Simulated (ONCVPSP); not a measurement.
# How the qcut of the f channel shapes an ONCV potential for Sc

Aim: generate and test one potential in full, then change the qcut of the f channel and see what happens to hardness, ghosts and transferability.

The numbers are computed with ONCVPSP 4.0.1 (PBE, scalar-relativistic, spin-unpolarised reference atom).

## Step 1: The design

The settings as typed:

```json
{"element": "scandium (Sc, Z = 21)", "type": "optimised norm-conserving Vanderbilt (ONCV)", "frozen core": "[Ne]", "valence charge": "11", "reference configuration": "3s2 3p6 3d2 4s1", "partial waves": "3s+4s: rc 1.80 bohr, ncon 4, nbas 8, qcut 6 1/bohr, 2 projectors; 3p: rc 1.25 bohr, ncon 4, nbas 9, qcut 5.3 1/bohr, 2 projectors, debl 2.2 Ha; 3d: rc 2.40 bohr, ncon 4, nbas 9, qcut 6.6 1/bohr, 3 projectors, debl 0.8 Ha; f scattering state at 0.07 Ha: rc 2.20 bohr, ncon 4, nbas 9, qcut 5.6 1/bohr, 1 projector", "local potential": "polynomial inside 0.95 bohr (lpopt 5, dvloc0 1 Ha)", "core correction": "not asked for"}
```

An earlier all-electron run gives the scale for the radii.

All-electron outer shells of the reference configuration (PBE, scalar-relativistic, ld1.x):

| shell | level (eV) | outermost node (bohr) | outermost maximum (bohr) |
| --- | --- | --- | --- |
| 2p | -385.02 | – | 0.23 |
| 3s | -52.14 | 0.42 | 0.93 |
| 3p | -30.89 | 0.39 | 0.97 |
| 4s | -3.56 | 1.34 | 3.26 |
| 3d | -1.36 | – | 1.15 |
| 4p | -1.18 | 1.52 | 4.39 |

## Step 2: Generation of the first potential

Sc.dat

```
# ATOM AND REFERENCE CONFIGURATION
# atsym  z   nc   nv     iexc    psfile
  Sc 21.00    3    4        4      upf
#
#   n    l    f
    1    0    2.00
    2    0    2.00
    2    1    6.00
    3    0    2.00
    3    1    6.00
    3    2    2.00
    4    0    1.00
#
# PSEUDOPOTENTIAL AND OPTIMIZATION
# lmax
    3
#
#   l,   rc,      ep,       ncon, nbas, qcut
    0    1.80    0.00    4    8    6.00
    1    1.25    0.00    4    9    5.30
    2    2.40    0.00    4    9    6.60
    3    2.20    0.07    4    9    5.60
#
# LOCAL POTENTIAL
# lloc, lpopt,  rc(5),   dvloc0
    4    5    0.95    1.00
#
# VANDERBILT-KLEINMAN-BYLANDER PROJECTORs
# l, nproj, debl
    0    2    3.50
    1    2    2.20
    2    3    0.80
    3    1    4.00
#
# MODEL CORE CHARGE
# icmod, fcfact, rcfact
    0    0.00    0.00
#
# LOG DERIVATIVE ANALYSIS
# epsh1, epsh2, depsh
   -3.00    5.00    0.02
#
# OUTPUT GRID
# rlmax, drl
    6.00    0.01
#
# TEST CONFIGURATIONS
# ncnf
    4
# nvcnf
#   n    l    f
    4
    3    0    2.00
    3    1    6.00
    3    2    1.00
    4    0    2.00
#
    4
    3    0    2.00
    3    1    6.00
    3    2    1.00
    4    0    1.00
#
    4
    3    0    2.00
    3    1    6.00
    3    2    1.00
    4    0    0.00
#
    5
    3    0    2.00
    3    1    6.00
    3    2    1.00
    4    0    0.00
    4    1    2.00
#
```

Command:

```console
$ oncvpsp.x < Sc.dat > Sc.out
```

The output, Sc.out (without the consistency checks and plot data):

```text
ONCVPSP  (Optimized Norm-Conservinng Vanderbilt PSeudopotential)
scalar-relativistic version 4.0.1

#   n    l    f        energy (Ha)
    1    0    2.00    -1.6149635E+02
    2    0    2.00    -1.7310326E+01
    2    1    6.00    -1.4149248E+01
    3    0    2.00    -1.9162600E+00
    3    1    6.00    -1.1350775E+00
    3    2    2.00    -5.0173238E-02
    4    0    1.00    -1.3077431E-01

Reference configufation results
  iterations    31
  all-electron total energy (Ha)   -7.63995116D+02

Begin loop to  construct optimized pseudo wave functions
and semi-local pseudopoentials for all angular momenta

Calculating optimized projector #   1

 for l=   0

    Fraction of norm inside rc  0.943505
    Optimizing pswf for qcut=   6.00 a_B^-1,  ecut=  17.98 Ha
    Residual kinetic energy error=  1.46D-05 Ha

    Energy error per electron        Cutoff
         Ha          eV             Ha
         0.01000     0.27211        4.78
         0.00100     0.02721       11.61
         0.00010     0.00272       15.29
         0.00001     0.00027       22.13

Calculating optimized projector #   2

 for l=   0

    Fraction of norm inside rc  0.039878
    Optimizing pswf for qcut=   6.00 a_B^-1,  ecut=  17.98 Ha
    Residual kinetic energy error=  1.09D-05 Ha

    Energy error per electron        Cutoff
         Ha          eV             Ha
         0.01000     0.27211        3.36
         0.00100     0.02721        7.18
         0.00010     0.00272       14.32
         0.00001     0.00027       18.49

   Wellstate for l =  1  n =  4
     eigenvalue =   1.0649
     asymptotic potential =   1.5649
     half-point radius =  2.3281

Calculating optimized projector #   1

 for l=   1

    Fraction of norm inside rc  0.614506
    Optimizing pswf for qcut=   5.29 a_B^-1,  ecut=  13.99 Ha
    Residual kinetic energy error=  3.39D-03 Ha

    Energy error per electron        Cutoff
         Ha          eV             Ha
         0.01000     0.27211       12.21
         0.00100     0.02721       16.70
         0.00010     0.00272       45.87
         0.00001     0.00027      124.11

Calculating optimized projector #   2

 for l=   1

    Fraction of norm inside rc  0.130962
    Optimizing pswf for qcut=   5.29 a_B^-1,  ecut=  13.99 Ha
    Residual kinetic energy error=  3.30D-03 Ha

    Energy error per electron        Cutoff
         Ha          eV             Ha
         0.01000     0.27211       12.03
         0.00100     0.02721       16.27
         0.00010     0.00272       32.85
         0.00001     0.00027       96.30

   Wellstate for l =  2  n =  5
     eigenvalue =   0.7498
     asymptotic potential =   1.2498
     half-point radius =  6.6630

   Wellstate for l =  2  n =  5
     eigenvalue =   1.5498
     asymptotic potential =   2.0498
     half-point radius =  4.3357

Calculating optimized projector #   1

 for l=   2

    Fraction of norm inside rc  0.626747
    Optimizing pswf for qcut=   6.59 a_B^-1,  ecut=  21.74 Ha
    Residual kinetic energy error=  1.33D-05 Ha

    Energy error per electron        Cutoff
         Ha          eV             Ha
         0.01000     0.27211       12.57
         0.00100     0.02721       15.65
         0.00010     0.00272       18.24
         0.00001     0.00027       43.91

Calculating optimized projector #   2

 for l=   2

    Fraction of norm inside rc  0.120793
    Optimizing pswf for qcut=   6.59 a_B^-1,  ecut=  21.74 Ha
    Residual kinetic energy error=  6.57D-06 Ha

    Energy error per electron        Cutoff
         Ha          eV             Ha
         0.01000     0.27211       13.05
         0.00100     0.02721       16.52
         0.00010     0.00272       19.10
         0.00001     0.00027       21.47

Calculating optimized projector #   3

 for l=   2

    Fraction of norm inside rc  0.263298
    Optimizing pswf for qcut=   6.59 a_B^-1,  ecut=  21.74 Ha
    Residual kinetic energy error=  7.17D-05 Ha

    Energy error per electron        Cutoff
         Ha          eV             Ha
         0.01000     0.27211       15.71
         0.00100     0.02721       18.87
         0.00010     0.00272       21.58
         0.00001     0.00027       30.80

   Wellstate for l =  3  n =  4
     eigenvalue =   0.0700
     asymptotic potential =   0.5700
     half-point radius = 30.5549

Calculating optimized projector #   1

 for l=   3

    Fraction of norm inside rc  0.000052
    Optimizing pswf for qcut=   5.60 a_B^-1,  ecut=  15.65 Ha
    Residual kinetic energy error=  1.77D-09 Ha

    Energy error per electron        Cutoff
         Ha          eV             Ha
         0.01000     0.27211        0.16
         0.00100     0.02721        0.36
         0.00010     0.00272        0.75
         0.00001     0.00027        1.96

Construct Vanderbilt / Kleinmman-Bylander projectors

B matrix Hermiticity error, ll=   0
   1   2    9.0284E-05

  Orthonormal projector coefficients  8.6829E+00  1.2474E+00

B matrix Hermiticity error, ll=   1
   1   2    2.5016E-04

  Orthonormal projector coefficients  5.6402E+00  9.2780E-01

B matrix Hermiticity error, ll=   2
   1   2   -2.8274E-05
   1   3   -5.4656E-05
   2   3   -2.7662E-05

  Orthonormal projector coefficients  4.7746E+00 -1.7185E+00 -1.5679E+00

Pseudoatom total energy  -46.366005

Diagnostic tests using Vanderbilt-Kleinman-Bylander pseudopotentials
  1 or more projectors used as specified by nproj input data

   l    rcore       rmatch      e in        delta e   norm test  slope test

   0   1.8020154   1.8567285  -1.9162600   0.0000010   1.0000981   1.0000915
   0   1.8020154   1.8567285  -0.1307743   0.0000014   1.0000222   1.0000184

   1   1.2510702   1.2890554  -1.1350775  -0.0000131   1.0000876   1.0001163
   1   1.2510702   1.2890554   1.0649225   0.0000044   1.0002660   1.0002660

   2   2.4013838   2.4742950  -0.0501732  -0.0000000   1.0000404   1.0000375
   2   2.4013838   2.4742950   0.7498268   0.0000049   1.0000940   1.0000940
   2   2.4013838   2.4742950   1.5498268   0.0000139   1.0001019   1.0001019

   3   2.2084616   2.2755152   0.0700000   0.0000060   1.0000009   1.0000009

 Testing for bound ghosts
   n   l    E NL Schr. Eq   E Basis Diag.   E Cutoff

   1   0       -1.916259       -1.916257     81.31
   2   0       -0.130773       -0.053908     81.31

   2   1       -1.135091       -1.132946    252.11

   3   2       -0.050173       -0.045722     96.05

 Testing for highly-localized positive-energy ghosts
       l    <radius>/rc     E Basis Diag.   E Cutoff

Test configuration 0

   n   l     f        eae           eps        diff
   1   0  2.0000 -161.49634645
   2   0  2.0000  -17.31032567
   2   1  6.0000  -14.14924805
   3   0  2.0000   -1.91626000   -1.91625901    9.85D-07
   3   1  6.0000   -1.13507752   -1.13509059   -1.31D-05
   3   2  2.0000   -0.05017324   -0.05017327   -2.87D-08
   4   0  1.0000   -0.13077431   -0.13077292    1.39D-06

    Total energies and differences
      AE_ref= -7.63995116D+02  AE_tst= -7.63995116D+02  dif=  0.00D+00
      PS_ref= -4.63660048D+01  PS_tst= -4.63660048D+01  dif=  3.55D-14
      PSP excitation error= -3.55D-14

Test configuration 1

   n   l     f        eae           eps        diff
   1   0  2.0000 -161.59672778
   2   0  2.0000  -17.43126625
   2   1  6.0000  -14.26828191
   3   0  2.0000   -2.02264824   -2.01651407    6.13D-03
   3   1  6.0000   -1.23568018   -1.23123380    4.45D-03
   3   2  1.0000   -0.11882432   -0.11489425    3.93D-03
   4   0  2.0000   -0.15372740   -0.15408011   -3.53D-04

    Total energies and differences
      AE_ref= -7.63995116D+02  AE_tst= -7.64056381D+02  dif= -6.13D-02
      PS_ref= -4.63660048D+01  PS_tst= -4.64288549D+01  dif= -6.29D-02
      PSP excitation error=  1.59D-03

Test configuration 2

   n   l     f        eae           eps        diff
   1   0  2.0000 -161.85843306
   2   0  2.0000  -17.68871219
   2   1  6.0000  -14.52609926
   3   0  2.0000   -2.27982166   -2.27435658    5.47D-03
   3   1  6.0000   -1.49277546   -1.48858220    4.19D-03
   3   2  1.0000   -0.36630113   -0.36198876    4.31D-03
   4   0  1.0000   -0.35748841   -0.35772978   -2.41D-04

    Total energies and differences
      AE_ref= -7.63995116D+02  AE_tst= -7.63802925D+02  dif=  1.92D-01
      PS_ref= -4.63660048D+01  PS_tst= -4.61750932D+01  dif=  1.91D-01
      PSP excitation error=  1.28D-03

Test configuration 3

psatom: WARNING lschvkbb convergence error n,l,iter=   3   2   3
ea(ii),et,emin,emax -5.017327E-02 -5.519059E-02 -5.519059E-02 -5.519059E-02
run_config: WARNING for fully non-local PS atom, stg. 1
 WARNING no output for configuration 4

Test configuration 4

psatom: WARNING lschvkbb convergence error n,l,iter=   3   2   3
ea(ii),et,emin,emax -5.017327E-02 -5.519059E-02 -5.519059E-02 -5.519059E-02
run_config: WARNING for fully non-local PS atom, stg. 1
 WARNING no output for configuration 5
```

Run time: 6.8 s. Hardware: 1 thread, shared host.

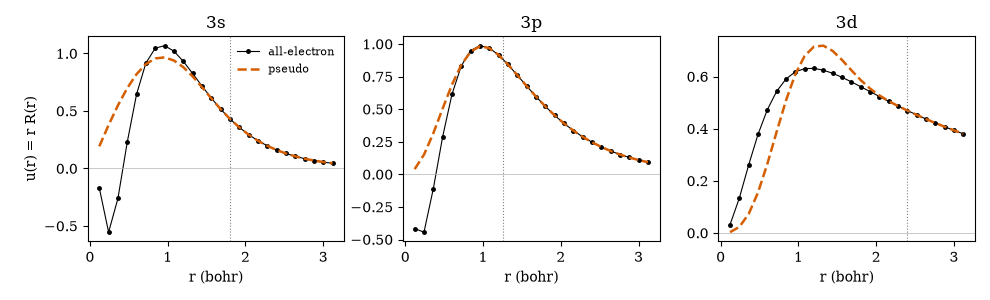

Bound waves of the atom and their pseudo partners (3s, 3p, 3d), with the matching radii dotted. The curves join 26 sampled radii, too few to resolve the innermost nodes.

## Step 3: Transferability, from the output's test configurations

2 tests gave no usable energy difference (3s2 3p6 3d1 4s0; 3s2 3p6 3d1 4s0 4p2).

Energies count from the reference configuration 3s2 3p6 3d2 4s1; the error is all-electron less pseudo.

```csv
valence configuration,charge,ΔE all-electron (eV),error AE − PS (meV)
3s2 3p6 3d1 4s2,0,-1.667,+43
3s2 3p6 3d1 4s1,+1,5.230,+35
```

## Step 4: Logarithmic derivatives

Taken from the files of the generation run. The phase is arctan(r·R′/R) of the radial function R, unwrapped, with energies in Ha. A pole is an energy at which the radial function vanishes at the test radius. The pseudo phase is shifted by a multiple of π to meet the all-electron one at the reference energy. Levels narrower than the energy grid can be missing from the poles. The last column is the largest difference on the grid between −0.5 and +0.5 Ha.

| channel | radius (bohr) | reference (Ha) | poles AE | poles PS | window around the reference with phases within 0.05 rad (Ha) | largest difference near zero (rad) |
| --- | --- | --- | --- | --- | --- | --- |
| s | 1.82 | -0.13 | -1.59 | -1.59, 4.64 | the whole range | 0.000 |
| p | 1.27 | -1.14 | 1.35 | 1.35 | the whole range | 0.000 |
| d | 2.43 | -0.05 | 0.22, 2.96 | 0.22, 2.96 | below 4.5 | 0.000 |
| f | 2.24 | 0.07 | 2.97 | 2.92, 4.42 | below 3.3 | 0.000 |

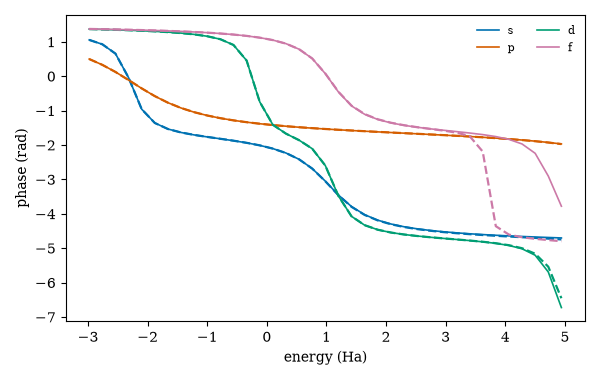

Phases by channel: all-electron solid, pseudo dashed.

## Step 5: Convergence and ghost test

Read off the output, the cutoffs (Ha) at which the residual kinetic energy of the hardest occupied pseudo-wave falls to 1 and 0.1 mHa per electron: 17 Ha and 46 Ha.

The program's own ghost test: no bound ghost flagged; no localised positive-energy state flagged.

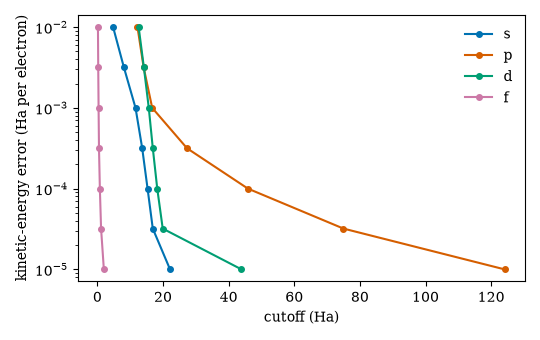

Convergence profile of the first projector's wave in each channel.

(Part 1 of 2 ends here.)
